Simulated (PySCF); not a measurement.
**Polarizability calculation, with input and output: S₂F₂**

- system: S₂F₂ (Thio-thionyl fluoride), SMILES FS(F)=S
- method: CAM-B3LYP/cc-pVDZ, RKS (PySCF 2.14.0)

The run did not end well. The geometry comes from this level: PBE0-D4/def2-TZVP.

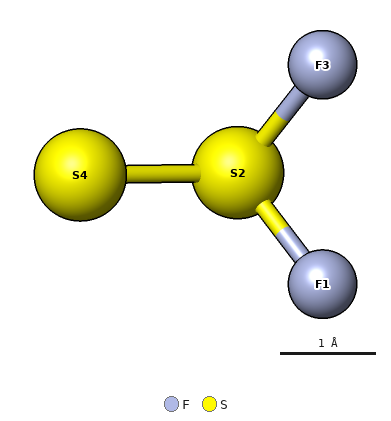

**Figure 1.** The structure as given in the input (ball-and-stick view, seen on its broad side; atoms are numbered from 1 in the order of the input). Bond lengths as drawn: F–S 1.61 Å and S–S 1.86 Å.

Input file (job.py):
```python
import numpy
from pyscf import gto, dft
from pyscf.prop.polarizability import rks

mol = gto.Mole()
mol.atom = [
    ('F', (0.734930, 0.336790, 1.199050)),
    ('S', (-0.480890, -0.090070, 0.240730)),
    ('F', (0.313460, -1.382440, -0.286190)),
    ('S', (-0.567510, 1.135710, -1.153590)),
]
mol.verbose = 3
mol.charge = 0
mol.basis = 'cc-pvdz'
mol.spin = 0
mol.max_memory = 40
mol.build()

mf = dft.RKS(mol)
mf.xc = 'cam-b3lyp'
mf.grids.level = 4
mf.max_cycle = 60
mf.conv_tol = 1e-08
mf.direct_scf_tol = 1e-08
mf.kernel()

e_tot = mf.e_tot
print('E(%s) = %.9f' % ('CAM-B3LYP', e_tot))
pol = rks.Polarizability(mf)
alpha = pol.polarizability()
print('isotropic polarizability %.4f bohr^3' % (numpy.trace(alpha) / 3))
alpha_w = pol.polarizability_with_freq(freq=0.0774)
```

Machine: 1 thread of Arm Neoverse V2, 24 GiB of memory available, shared host.

Launch command:
```bash
OMP_NUM_THREADS=1 python job.py
```

Log:
```
converged SCF energy = -995.986944753128
E(CAM-B3LYP) = -995.986944753
isotropic polarizability 30.8122 bohr^3
```

What the run reported:

- outcome: stopped at the time limit
- basis functions: 64
- wall time: 4.5 min
- peak memory: 0.36 GiB

Diagnosis:

The run was cut off by its time limit, so the output is incomplete.
